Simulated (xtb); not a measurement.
**Calculation of the molecule and its ions of C₂H₈BFSi**

- system: C₂H₈BFSi
- method: GFN1-xTB (xtb 6.7.1)

The geometry was optimised with GFN2-xTB.

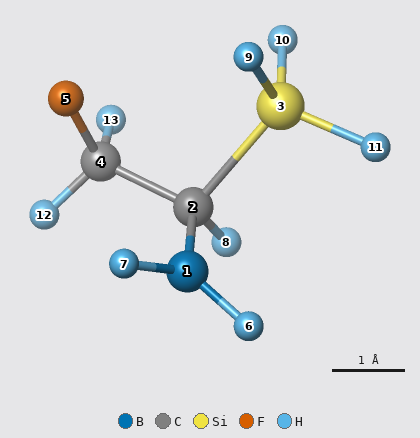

Fig. 1: The structure as given in the input (ball-and-stick view, seen at a tilt; atoms are numbered from 1 in the order of the input). Bond lengths as drawn: B–C 1.55 Å, B–H 1.17 Å, C–C 1.52 Å, C–F 1.38 Å, C–H 1.09 to 1.10 Å, C–Si 1.94 Å and H–Si 1.46 to 1.47 Å.

**Input (struc.xyz)**
```
13
start
B     -1.39842800    -0.36666600    -0.82266800
C      0.02755100     0.16431800    -0.54341500
Si     0.84501600    -1.21194400     0.54580300
C      0.13889400     1.48861400     0.19930600
F     -0.36861800     1.37776700     1.47514700
H     -1.55906400    -1.17317800    -1.65503800
H     -2.30539200    -0.00107600    -0.18225300
H      0.64958400     0.23404000    -1.43824900
H      0.06001300    -1.48254900     1.74594700
H      2.17053000    -0.69792400     0.90967700
H      0.99101700    -2.42544000    -0.25954900
H     -0.43245700     2.28490200    -0.29139700
H      1.18136300     1.80912700     0.31669900
```

Hardware: 1 thread of Intel Xeon @ 2.70GHz, 189 GiB of memory available, shared host.

Launched with:
```bash
xtb struc.xyz --acc 10 --vipea --chrg 0 --gfn 2 > out.txt
```

**The program's output**
```
* xtb version 6.7.1
   ID    Z sym.   atoms
    1    5 B      1
    2    6 C      2, 4
    3   14 Si     3
    4    9 F      5
    5    1 H      6-13

           -------------------------------------------------
          |                Calculation Setup                |
           -------------------------------------------------

          program call               : xtb struc.xyz --acc 10 --vipea --chrg 0 --gfn 2
          coordinate file            : struc.xyz
          omp threads                :                     1

           -------------------------------------------------
          |                 G F N 1 - x T B                 |
           -------------------------------------------------

      * Hamiltonian:
        H0-scaling (s, p, d)           1.850000    2.250000    2.000000
        zeta-weighting                 0.000000
      * Dispersion:
        s8                             2.400000
        a1                             0.630000
        a2                             5.000000
        s9                             0.000000
      * Repulsion:
        kExp                           1.500000
        rExp                           1.000000
      * Coulomb:
        alpha                          2.000000
        third order                    atomic
        anisotropic                    false
      * Halogen bond correction:
        rad-scale                      1.300000
        damping                        0.440000

          ...................................................
          :                      SETUP                      :
          :.................................................:
          :  # basis functions                  42          :
          :  # atomic orbitals                  41          :
          :  # shells                           27          :
          :  # electrons                        30          :
          :  # halogen bonds                     0          :
          :  max. iterations                   250          :
          :  Hamiltonian                  GFN1-xTB          :
          :  restarted?                      false          :
          :  GBSA solvation                  false          :
          :  PC potential                    false          :
          :  electronic temp.          300.0000000     K    :
          :  accuracy                   10.0000000          :
          :  -> integral cutoff          0.2000000E+02      :
          :  -> integral neglect         0.1000000E-06      :
          :  -> SCF convergence          0.1000000E-04 Eh   :
          :  -> wf. convergence          0.2000000E-03 e    :
          :  Broyden damping             0.4000000          :
          :  net charge                          0          :
          :  unpaired electrons                  0          :
          ...................................................

 iter      E             dE          RMSdq      gap      omega  full diag
   1    -17.0073824 -0.170074E+02  0.720E+00    4.27       0.0  T
   2    -17.0470557 -0.396733E-01  0.430E+00    4.54       1.0  T
   3    -17.0486780 -0.162231E-02  0.824E-01    4.15       1.0  T
   4    -17.0511887 -0.251066E-02  0.215E-01    4.33       1.0  T
   5    -17.0512646 -0.759243E-04  0.239E-02    4.34       1.2  T
   6    -17.0512678 -0.316602E-05  0.505E-03    4.34       5.5  T
   7    -17.0512679 -0.146437E-06  0.112E-03    4.34      24.8  T
   8    -17.0512680 -0.649672E-08  0.316E-04    4.34      87.7  T

   *** convergence criteria satisfied after 8 iterations ***

         #    Occupation            Energy/Eh            Energy/eV
      -------------------------------------------------------------
         1        2.0000           -0.8403026             -22.8658
       ...           ...                  ...                  ...
         9        2.0000           -0.5013778             -13.6432
        10        2.0000           -0.4966033             -13.5133
        11        2.0000           -0.4815806             -13.1045
        12        2.0000           -0.4768056             -12.9745
        13        2.0000           -0.4681269             -12.7384
        14        2.0000           -0.4527701             -12.3205
        15        2.0000           -0.4377753             -11.9125 (HOMO)
        16                         -0.2782174              -7.5707 (LUMO)
        17                         -0.2083456              -5.6694
        18                         -0.1812314              -4.9316
        19                         -0.1642711              -4.4700
        20                         -0.1215409              -3.3073
       ...                                ...                  ...
        41                          1.4035337              38.1921
      -------------------------------------------------------------
                  HL-Gap            0.1595579 Eh            4.3418 eV
             Fermi-level           -0.3579963 Eh           -9.7416 eV

 SCC (total)                   0 d,  0 h,  0 min,  0.024 sec
 SCC setup                      ...        0 min,  0.000 sec (  0.852%)
 Dispersion                     ...        0 min,  0.000 sec (  0.495%)
 classical contributions        ...        0 min,  0.000 sec (  0.137%)
 integral evaluation            ...        0 min,  0.006 sec ( 23.090%)
 iterations                     ...        0 min,  0.006 sec ( 23.659%)
 molecular gradient             ...        0 min,  0.012 sec ( 50.515%)
 printout                       ...        0 min,  0.000 sec (  1.173%)

         :::::::::::::::::::::::::::::::::::::::::::::::::::::
         ::                     SUMMARY                     ::
         :::::::::::::::::::::::::::::::::::::::::::::::::::::
         :: total energy             -16.907508365778 Eh    ::
         :: gradient norm              0.022893520759 Eh/a0 ::
         :: HOMO-LUMO gap              4.341791860516 eV    ::
         ::.................................................::
         :: SCC energy               -17.051267955174 Eh    ::
         :: -> electrostatic           0.025404647272 Eh    ::
         :: repulsion energy           0.148184748371 Eh    ::
         :: dispersion energy         -0.004425158975 Eh    ::
         :: halogen bond corr.         0.000000000000 Eh    ::
         :: add. restraining           0.000000000000 Eh    ::
         :: total charge              -0.000000000000 e     ::
         :::::::::::::::::::::::::::::::::::::::::::::::::::::

           -------------------------------------------------
          |        vertical delta SCC IP calculation        |
           -------------------------------------------------

 iter      E             dE          RMSdq      gap      omega  full diag
   1    -16.4854472 -0.164854E+02  0.135E+00    4.34       0.0  T
   2    -16.5060996 -0.206524E-01  0.754E-01    4.42       1.0  T
   3    -16.5077777 -0.167814E-02  0.534E-01    4.33       1.0  T
   4    -16.5073305  0.447229E-03  0.336E-01    4.40       1.0  T
   5    -16.5079455 -0.615027E-03  0.145E-01    4.29       1.0  T
   6    -16.5081944 -0.248885E-03  0.695E-02    4.34       1.0  T
   7    -16.5082411 -0.467343E-04  0.168E-02    4.35       1.7  T
   8    -16.5082430 -0.181541E-05  0.371E-03    4.35       7.5  T
   9    -16.5082433 -0.326461E-06  0.102E-03    4.35      27.2  T
  10    -16.5082433  0.686437E-08  0.142E-03    4.35      19.5  T
     SCC iter.                  ...        0 min,  0.006 sec
     gradient                   ...        0 min,  0.011 sec
------------------------------------------------------------------------
empirical IP shift (eV):    4.8455
delta SCC IP (eV):    9.9309
------------------------------------------------------------------------
           -------------------------------------------------
          |        vertical delta SCC EA calculation        |
           -------------------------------------------------

 iter      E             dE          RMSdq      gap      omega  full diag
   1    -17.1486938 -0.171487E+02  0.288E+00    2.28       0.0  T
   2    -17.2079935 -0.592997E-01  0.147E+00    1.10       1.0  T
   3    -17.2113316 -0.333810E-02  0.997E-01    1.15       1.0  T
   4    -17.2118054 -0.473773E-03  0.464E-01    0.88       1.0  T
   5    -17.2123959 -0.590531E-03  0.207E-01    0.96       1.0  T
   6    -17.2124252 -0.292774E-04  0.209E-02    1.00       1.3  T
   7    -17.2124281 -0.294730E-05  0.667E-03    0.99       4.2  T
   8    -17.2124283 -0.152988E-06  0.735E-04    0.99      37.7  T
   9    -17.2124283 -0.292582E-08  0.186E-04    0.99     148.8  T
     SCC iter.                  ...        0 min,  0.005 sec
     gradient                   ...        0 min,  0.012 sec
------------------------------------------------------------------------
empirical EA shift (eV):    4.8455
delta SCC EA (eV):   -0.4601
------------------------------------------------------------------------
           -------------------------------------------------
          |                Property Printout                |
           -------------------------------------------------

    * Orbital Energies and Occupations

         #    Occupation            Energy/Eh            Energy/eV
      -------------------------------------------------------------
         1        2.0000           -0.6677991             -18.1717
       ...           ...                  ...                  ...
         4        2.0000           -0.4162700             -11.3273
         5        2.0000           -0.4075406             -11.0897
         6        2.0000           -0.4035646             -10.9816
         7        2.0000           -0.3702133             -10.0740
         8        2.0000           -0.3419560              -9.3051
         9        2.0000           -0.3211322              -8.7385
        10        2.0000           -0.3134458              -8.5293
        11        2.0000           -0.3033912              -8.2557
        12        2.0000           -0.2977074              -8.1010
        13        2.0000           -0.2664900              -7.2516
        14        2.0000           -0.2319036              -6.3104
        15        2.0000           -0.2283361              -6.2133
        16        1.0000           -0.0515475              -1.4027 (HOMO)
        17                         -0.0151123              -0.4112 (LUMO)
        18                          0.0134122               0.3650
        19                          0.0366440               0.9971
        20                          0.0498685               1.3570
        21                          0.0774851               2.1085
        22                          0.0923881               2.5140
        23                          0.1027077               2.7948
        24                          0.1068738               2.9082
        25                          0.1198319               3.2608
        26                          0.1407023               3.8287
        27                          0.1470724               4.0020
       ...                                ...                  ...
        41                          1.5924349              43.3324
      -------------------------------------------------------------
                  HL-Gap            0.0364351 Eh            0.9915 eV
             Fermi-level           -0.0866358 Eh           -2.3575 eV

  Mulliken/CM5 charges         n(s)   n(p)   n(d)
     1B    -0.24710 -0.54430   0.950  2.297  0.000
     2C    -0.10337 -0.06659   1.038  3.066  0.000
     3Si   -0.00330 -0.29689   1.244  2.168  0.591
     4C     0.21662  0.14289   1.022  2.761  0.000
     5F    -0.30608 -0.33441   1.829  5.477  0.000
     6H    -0.12159 -0.01249   1.122  0.000  0.000
     7H    -0.11396 -0.00401   1.114  0.000  0.000
     8H    -0.00719  0.05917   1.007  0.000  0.000
     9H    -0.07507  0.01177   1.075  0.000  0.000
    10H    -0.11342 -0.02891   1.113  0.000  0.000
    11H    -0.09342 -0.00812   1.093  0.000  0.000
    12H    -0.01414  0.04282   1.014  0.000  0.000
    13H    -0.01797  0.03906   1.018  0.000  0.000

Wiberg/Mayer (AO) data.
largest (>0.10) Wiberg bond orders for each atom

 ---------------------------------------------------------------------------
     #   Z sym  total        # sym  WBO       # sym  WBO       # sym  WBO
 ---------------------------------------------------------------------------
     1   5 B    3.386 --     2 C    0.964     7 H    0.959     6 H    0.948
                             3 Si   0.435
     2   6 C    3.931 --     3 Si   1.009     4 C    0.966     1 B    0.964
                             8 H    0.919
     3  14 Si   4.446 --     2 C    1.009     9 H    0.947    11 H    0.943
                            10 H    0.934     1 B    0.435
     4   6 C    3.856 --    13 H    0.975    12 H    0.972     2 C    0.966
                             5 F    0.875
     5   9 F    0.997 --     4 C    0.875
     6   1 H    0.989 --     1 B    0.948
     7   1 H    0.987 --     1 B    0.959
     8   1 H    1.035 --     2 C    0.919
     9   1 H    0.994 --     3 Si   0.947
    10   1 H    0.985 --     3 Si   0.934
    11   1 H    0.990 --     3 Si   0.943
    12   1 H    1.035 --     4 C    0.972
    13   1 H    1.028 --     4 C    0.975
 ---------------------------------------------------------------------------

Topologies differ in total number of bonds
Writing topology from bond orders to xtbtopo.mol

 dipole moment from electron density (au)
     X       Y       Z
   1.6071   1.0737  -0.1222  total (Debye):    4.922

           -------------------------------------------------
          | TOTAL ENERGY              -17.068668694879 Eh   |
          | GRADIENT NORM               0.059279762181 Eh/α |
          | HOMO-LUMO GAP               0.991450172598 eV   |
           -------------------------------------------------

------------------------------------------------------------------------
------------------------------------------------------------------------
 total:
 *  cpu-time:     0 d,  0 h,  0 min,  0.082 sec
 * ratio c/w:     0.979 speedup
 SCF:
 *  cpu-time:     0 d,  0 h,  0 min,  0.069 sec
 * ratio c/w:     0.979 speedup
```

**Standard error**
```
normal termination of xtb
```

**Results in brief**

- outcome: converged
- electrons treated: 30
- total energy: −16.907508 hartree
- dispersion energy: −0.004425 hartree
- basis functions: 42
- peak memory: 0.072 GiB

**Remarks**

Settings noted for this run: method = gfn2-xtb; task = vipea; x = {"accuracy": 10}; geo = {"prev": "A"}. These settings are looser than, or depart from, a standard set-up, so the numbers are not reference values for this system.
